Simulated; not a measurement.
# 10 H2CO in a periodic box: molecular dynamics, part 2 of 3

Purpose: to see how the packed molecules move, order and perhaps react. The start is relaxed first. Runs: 180 steps of 0.5 fs under a Langevin thermostat at 500 K; 260 steps of 0.5 fs under a Langevin thermostat at 500 K. The molecules were packed at random to 0.817 g/cm³.

DFT r2SCAN, plane waves, PAW, scalar-relativistic, no spin polarisation.

## (4) Run 1

180 steps of 0.5 fs under a Langevin thermostat at 500 K, from the relaxed start.

input.yaml reads:

```yaml
accuracy: low
crystal:
  lattice:
    - [8.480926, 0.0, 0.0]
    - [0.0, 8.480926, 0.0]
    - [0.0, 0.0, 8.480926]
  atoms:
    - { symbol: O, position: [0.46545043, 0.43101206, 0.87557605] }
    - { symbol: C, position: [0.46385662, 0.56039636, 0.9353815] }
    - { symbol: H, position: [0.46714902, 0.66766867, 0.86095222] }
    - { symbol: H, position: [0.46377591, 0.57625543, 1.06533584] }
    - { symbol: O, position: [0.82570832, 0.1666807, 0.59412571] }
    - { symbol: C, position: [0.90909756, 0.16006421, 0.47861384] }
    - { symbol: H, position: [0.8756835, 0.08927029, 0.37466728] }
    - { symbol: H, position: [1.02140723, 0.22571468, 0.47131015] }
    - { symbol: O, position: [0.58269434, 0.73077664, 0.60978333] }
    - { symbol: C, position: [0.63174463, 0.81564941, 0.50632039] }
    - { symbol: H, position: [0.73325202, 0.89501584, 0.52625853] }
    - { symbol: H, position: [0.57467839, 0.82236218, 0.38889047] }
    - { symbol: O, position: [0.73681917, 0.72486016, 0.09141791] }
    - { symbol: C, position: [0.74684674, 0.83278565, -0.00065695] }
    - { symbol: H, position: [0.65484543, 0.92537963, -0.00512521] }
    - { symbol: H, position: [0.84807068, 0.84415884, -0.0825228] }
    - { symbol: O, position: [0.18038644, 0.37047578, 0.29857832] }
    - { symbol: C, position: [0.26858609, 0.29417661, 0.21709025] }
    - { symbol: H, position: [0.31453392, 0.33949896, 0.10424969] }
    - { symbol: H, position: [0.30580257, 0.17345742, 0.25219815] }
    - { symbol: O, position: [0.18102029, 0.14428866, 0.81722268] }
    - { symbol: C, position: [0.28215185, 0.16423652, 0.72020845] }
    - { symbol: H, position: [0.39779038, 0.10221397, 0.72375877] }
    - { symbol: H, position: [0.27000926, 0.24703991, 0.61913616] }
    - { symbol: O, position: [0.09753594, 0.86129733, 0.3602644] }
    - { symbol: C, position: [0.12753036, 0.79522279, 0.23786139] }
    - { symbol: H, position: [0.14661957, 0.86048374, 0.12585638] }
    - { symbol: H, position: [0.1391279, 0.66543148, 0.22721081] }
    - { symbol: O, position: [0.78680231, 0.17056158, 1.09885273] }
    - { symbol: C, position: [0.75505664, 0.23992127, 0.97890683] }
    - { symbol: H, position: [0.78922423, 0.364284, 0.95804752] }
    - { symbol: H, position: [0.68780153, 0.18174867, 0.88302328] }
    - { symbol: O, position: [0.12251732, 0.66431897, 0.857497] }
    - { symbol: C, position: [0.11841075, 0.58200056, 0.74179972] }
    - { symbol: H, position: [0.1432971, 0.62995776, 0.62279502] }
    - { symbol: H, position: [0.08554475, 0.45556973, 0.74820418] }
    - { symbol: O, position: [0.53543505, 0.41612747, 0.3392387] }
    - { symbol: C, position: [0.56492164, 0.36560642, 0.46857484] }
    - { symbol: H, position: [0.62081517, 0.4377115, 0.56122424] }
    - { symbol: H, position: [0.53510046, 0.24274166, 0.50116573] }
basis:
  ecutwfc: 500.0
kpoints:
  mp_grid: { grid: [1, 1, 1] }
hamiltonian:
  xc: r2scan
scf:
  occupations: { method: fermi_dirac, width: 0.02 }
  lower_state_search: "off"
md:
  timestep: 0.5
  n_steps: 180
  ensemble: nvt_langevin
  temperature: 500.0
  initial_velocities: maxwell_boltzmann
  seed: 410507
  friction: 0.02
```

Launch:

```console
$ dft run input.yaml --threads 2 --pin off --max-ram 5120MiB --backend cpu --events-out ev --progress --plain --runs-dir out
```

Output (excerpt; [...] marks lines left out):

```text
Warning: md: disabling space-group detection — thermal motion breaks the input geometry's symmetry, so no spatial operation reduces the k-mesh or symmetrises the density; time reversal is kept, so that k and −k are solved as one point where they differ and the mesh holds both, and exact [...]
settings of this run that can trade accuracy for cost: accuracy: low. Do not mix this run's numbers with those of runs without the same settings; the input reference describes each key
Warning: RAYON_NUM_THREADS=2 ignored (pool sized by the plan → 2); use --threads N
[...]
Pseudopotentials: kind: paw
[...]
Bands: 100, of which v1, the nominal top of the filled ones, is band 60 counted from 1 (59 counted from 0)
Symmetry: 1 space group operations
k-points: 1
[...]
SCF iter   1: F=-8508.027723 eV  HF=-8508.631340 eV  |F-HF|=6.04e-1  |Δ(HF+E_count)|=         —  Δρ=9.39e-3  dr2=4.31e-1  dr2_τ=3.25e0  ethr=1.77e-3  ⟨swp⟩=6.0  Hψ=456  notcnv=0  defer=11
[...]
md step     0: t =     0.00 fs  T =   487.5 K  F+E_penalty+E_count = -8508.22254586 eV  E_kin = 2.520570 eV  (10 SCF iters)
[...]
md step     1: t =     0.50 fs  T =   481.2 K  F+E_penalty+E_count = -8508.19258294 eV  E_kin = 2.488222 eV  (9 SCF iters)
[...]
md step     2: t =     1.00 fs  T =   468.6 K  F+E_penalty+E_count = -8508.11291505 eV  E_kin = 2.422764 eV  (8 SCF iters)
```

## (5) More of the same log: dynamics from the start

Output, continued (excerpt; [...] marks lines left out):

```text
[... from here on, the SCF cycles and remarks between the steps are left out ...]
md step     3: t =     1.50 fs  T =   463.1 K  F+E_penalty+E_count = -8508.00116557 eV  E_kin = 2.394295 eV  (9 SCF iters)
[...]
md step    19: t =     9.50 fs  T =   441.1 K  F+E_penalty+E_count = -8507.62713020 eV  E_kin = 2.280439 eV  (7 SCF iters)
[...]
  atom   6  C      1.88789858    -0.11448469     1.12210576
  atom   7  H     -0.06460684     0.08118937    -1.10212341
  atom   8  H     -0.15506079     0.21120510    -0.65946120
[...]
--- Band table (eV) ---
[...]
--- MD trajectory: 180 steps, t = 0.0 → 90.0 fs ---
  final state: T = 402.1 K   F+E_penalty+E_count = -8506.81082879 eV   E_kin = 2.078821 eV
settings of this run that can trade accuracy for cost: accuracy: low. Do not mix this run's numbers with those of runs without the same settings; the input reference describes each key
```

Run time: 17 min. Hardware: 2 threads of Intel Xeon 6975P-C (Granite Rapids), shared host; peak memory 1.1 GiB.

## (6) The trajectory

The trajectory, every 7 steps (energies from step 0); msd is the mean square displacement from the start, the centre of mass held:

| time (fs) | T (K) | potential energy change (meV/atom) | msd H (Å²) | msd C (Å²) | msd O (Å²) |
| --- | --- | --- | --- | --- | --- |
| 0.0 | 488 | 0.0 | 0.000 | 0.000 | 0.000 |
| 3.5 | 405 | 16.7 | 0.012 | 0.001 | 0.001 |
| 7.0 | 351 | 21.8 | 0.035 | 0.005 | 0.003 |
| 10.5 | 452 | 11.1 | 0.059 | 0.009 | 0.007 |
| 14.0 | 364 | 19.2 | 0.093 | 0.013 | 0.013 |
| 17.5 | 354 | 22.3 | 0.135 | 0.019 | 0.019 |
| 21.0 | 393 | 25.1 | 0.169 | 0.029 | 0.025 |
| 24.5 | 374 | 22.0 | 0.200 | 0.040 | 0.032 |
| 28.0 | 338 | 21.1 | 0.230 | 0.051 | 0.039 |
| 31.5 | 319 | 22.9 | 0.259 | 0.059 | 0.047 |
| 35.0 | 306 | 25.9 | 0.308 | 0.066 | 0.054 |
| 38.5 | 361 | 22.3 | 0.367 | 0.072 | 0.061 |
| 42.0 | 408 | 25.0 | 0.411 | 0.084 | 0.068 |
| 45.5 | 396 | 29.5 | 0.451 | 0.098 | 0.076 |
| 49.0 | 371 | 34.6 | 0.499 | 0.111 | 0.086 |
| 52.5 | 450 | 26.1 | 0.540 | 0.127 | 0.094 |
| 56.0 | 449 | 29.5 | 0.596 | 0.143 | 0.101 |
| 59.5 | 414 | 39.2 | 0.685 | 0.156 | 0.107 |
| 63.0 | 433 | 35.4 | 0.761 | 0.167 | 0.115 |
| 66.5 | 453 | 32.2 | 0.804 | 0.182 | 0.126 |
| 70.0 | 395 | 37.3 | 0.853 | 0.200 | 0.135 |
| 73.5 | 487 | 27.8 | 0.902 | 0.216 | 0.141 |
| 77.0 | 402 | 36.5 | 0.945 | 0.236 | 0.150 |
| 80.5 | 427 | 34.0 | 0.986 | 0.252 | 0.161 |
| 84.0 | 442 | 26.7 | 1.032 | 0.261 | 0.172 |
| 87.5 | 388 | 34.7 | 1.068 | 0.272 | 0.184 |
| 90.0 | 402 | 35.3 | 1.094 | 0.283 | 0.190 |

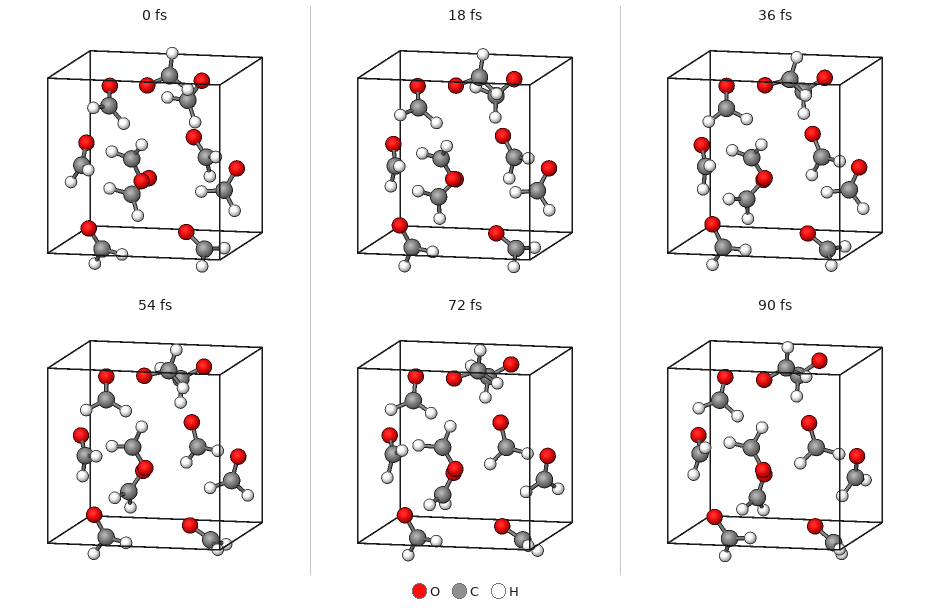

Six frames of the run, seen slightly off an axis. Each atom of the cell is drawn once. Atoms are followed across the cell's faces. Sticks are the contacts of the first frame, kept unless stretched by 40 %.

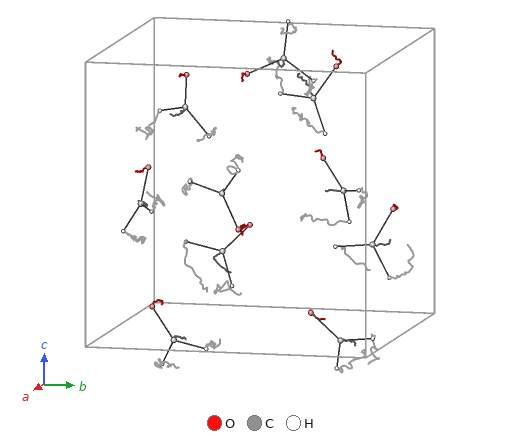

The track of every atom over the whole run, drawn from its starting place (pale balls).

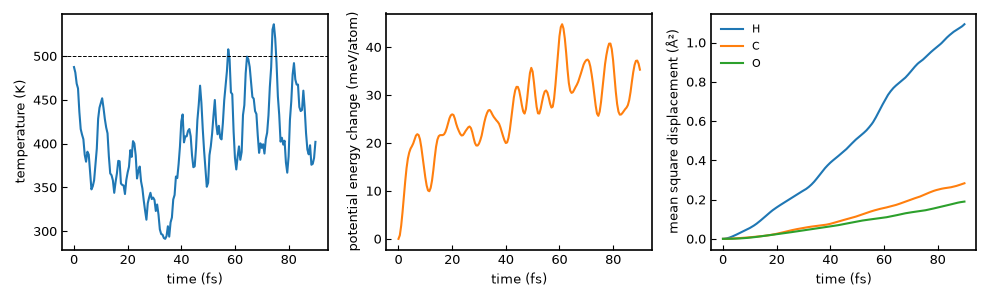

Traces against time; each panel has its own scale. The dashed line is the set temperature.

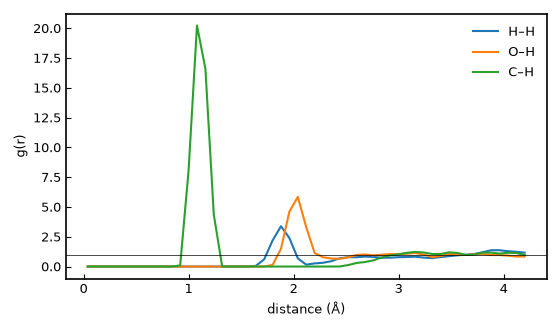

Pair distribution functions over the second half of the run, in bins of 0.08 Å, lightly smoothed, out to 4.2 Å.

First peaks of g(r) (not always the tallest), and, where a minimum follows, the mean number of second-named atoms round a first-named one up to the next minimum:

| pair | peak (Å) | height | minimum (Å) | neighbours |
| --- | --- | --- | --- | --- |
| H–H | 1.88 | 3.4 | 2.12 | 1.0 |
| O–H | 2.04 | 5.8 | 2.44 | 2.6 |
| C–H | 1.08 | 20.2 | 1.32 | 2.0 |

## (7) Positions and forces

Positions (Å) and forces (eV/Å):

```xyz
40
Lattice="8.481 0.000 0.000 0.000 8.481 0.000 0.000 0.000 8.481" Properties=species:S:1:pos:R:3:forces:R:3 pbc="T T T" time_fs=45.0 T=374 dE=1.2363
O     4.153    3.566    7.474   -0.155    0.305   -0.064
C     3.960    4.742    7.716    0.207   -1.061    1.495
H     3.944    5.481    6.954   -0.138    0.733   -0.897
H     3.843    5.095    8.764   -0.057   -0.163   -0.179
O     6.876    1.139    4.874   -0.986   -0.388    0.559
C     7.595    1.518    3.993    1.282    0.461    1.377
H     7.381    1.329    2.963    0.037   -0.014   -0.997
H     8.515    2.069    4.320   -0.143   -0.069   -0.785
O     5.059    6.154    5.400    0.127    0.482   -1.309
C     5.289    6.584    4.284    1.404    1.132    0.069
H     5.833    7.625    4.124   -1.078   -1.460    0.445
H     5.138    6.005    3.341   -0.295    0.001    0.532
O     6.190    6.269    0.642   -0.614   -0.157    0.656
C     6.157    7.267   -0.025    1.174   -0.201   -1.391
H     5.191    7.806   -0.294    0.887   -0.163    0.333
H     7.161    7.527   -0.533   -1.388    0.597    0.358
O     1.865    2.933    2.471    0.102    0.526    0.799
C     2.208    2.285    1.526   -0.522   -0.811    0.249
H     1.507    2.166    0.709   -0.043   -0.021   -0.942
H     3.118    1.659    1.503    0.287    0.271   -0.016
O     1.897    1.122    6.992    0.486    0.955   -1.388
C     2.494    1.327    5.942   -1.263    1.098    2.058
H     2.983    0.518    5.506    1.138   -1.696   -1.268
H     2.622    2.313    5.408   -0.507   -0.389    0.624
O     0.922    7.422    3.155    0.300   -0.183   -0.878
C     0.948    7.017    2.011   -0.620   -1.318    0.655
H     0.658    7.621    1.153    0.101    0.612   -0.336
H     1.119    5.922    1.727    0.177    0.928    0.540
O     6.525    1.645    9.474   -0.342   -1.336    2.252
C     6.393    2.145    8.418    1.298    0.817   -2.198
H     6.630    3.187    8.245   -0.308    1.026    0.152
H     6.314    1.589    7.483   -0.692   -0.549   -0.344
O     0.944    5.728    7.418   -0.814    1.563    0.713
C     1.106    4.728    6.817    2.632   -2.638   -1.277
H     1.677    4.702    5.776   -1.343    0.153    1.175
H     1.056    3.689    7.321   -0.564    0.925   -0.647
O     4.531    3.704    3.013    0.499   -0.528    1.905
C     4.689    3.107    4.071    0.137    0.236   -1.276
H     5.136    3.503    5.019   -0.276    0.390   -0.625
H     4.443    2.032    4.148   -0.128   -0.067   -0.131
40
Lattice="8.481 0.000 0.000 0.000 8.481 0.000 0.000 0.000 8.481" Properties=species:S:1:pos:R:3:forces:R:3 pbc="T T T" time_fs=90.0 T=402 dE=1.4117
O     4.295    3.592    7.264    0.292    1.799    1.413
C     4.261    4.670    7.882   -1.594   -1.663   -1.946
H     3.765    5.529    7.403    0.418    0.159   -0.064
H     4.500    4.807    8.914    0.642   -0.302    0.853
O     6.745    0.961    4.861   -1.458   -0.291    0.698
C     7.626    1.254    4.116    1.888   -0.115    1.122
H     7.652    0.940    3.093   -0.065    0.081   -1.102
H     8.538    1.725    4.566   -0.155    0.211   -0.659
O     5.229    6.034    5.406   -0.544    0.615   -0.920
C     5.217    6.386    4.235    0.981    0.587    1.379
H     4.930    7.439    3.914   -0.137   -0.961    0.235
H     5.682    5.715    3.519   -0.222   -0.029   -0.766
O     6.036    6.533    0.551    0.429   -0.295    0.989
C     6.162    7.473   -0.184    1.016   -0.219   -0.843
H     5.327    7.663   -0.853   -0.213    0.934   -0.423
H     7.158    8.010   -0.332   -1.024   -0.297    0.216
O     1.984    3.033    2.304   -0.637    0.396    1.012
C     2.008    2.694    1.167    2.353   -1.309   -1.055
H     1.209    2.801    0.441   -0.743    0.176   -0.101
H     2.954    2.190    0.722   -1.051    0.541    0.462
O     2.100    1.136    6.962   -1.005    0.085    2.458
C     2.603    0.989    5.912    0.311    1.554   -2.673
H     2.975    0.047    5.543    0.440   -0.848   -0.211
H     2.650    1.876    5.182    0.171   -0.801    0.405
O     1.260    7.423    3.237   -0.684   -0.179   -1.917
C     0.774    7.220    2.125    0.783   -0.321    1.309
H    -0.239    7.472    1.846   -0.906    0.587    0.310
H     1.238    6.691    1.277    0.801   -0.033    0.356
O     6.542    1.703    9.376   -0.110    1.371   -2.897
C     6.460    2.416    8.347    0.322   -0.505    4.479
H     6.697    3.496    8.452    0.182   -0.203   -0.229
H     6.054    2.101    7.427   -0.231   -0.823   -1.334
O     1.076    5.524    7.759    0.720   -2.251   -1.490
C     1.224    4.525    7.030   -1.746    2.470    1.311
H     1.867    4.602    6.124   -0.109   -0.536    0.441
H     0.532    3.649    7.236    1.005    0.345   -0.570
O     4.786    3.662    2.973    0.087   -0.695    0.132
C     4.746    3.069    4.025   -0.191    1.710    0.619
H     4.572    3.556    4.992   -0.246    0.876    0.033
H     4.925    2.050    4.258    0.227   -1.822   -1.033
```

On run 1: Against a set 500 K the second half averages 429 K with a spread of 42 K (in equilibrium 40 atoms would scatter by about 65 K, over a far longer run); 32 meV/atom has gone into potential energy, and a thermostat that acts over some 50 fs has not made it up in 90 fs. Over the second half H atoms stand 0.9 Å (root mean square) from where they began, and the farthest move is 1.7 Å.

(Continued in part 3 of 3.)
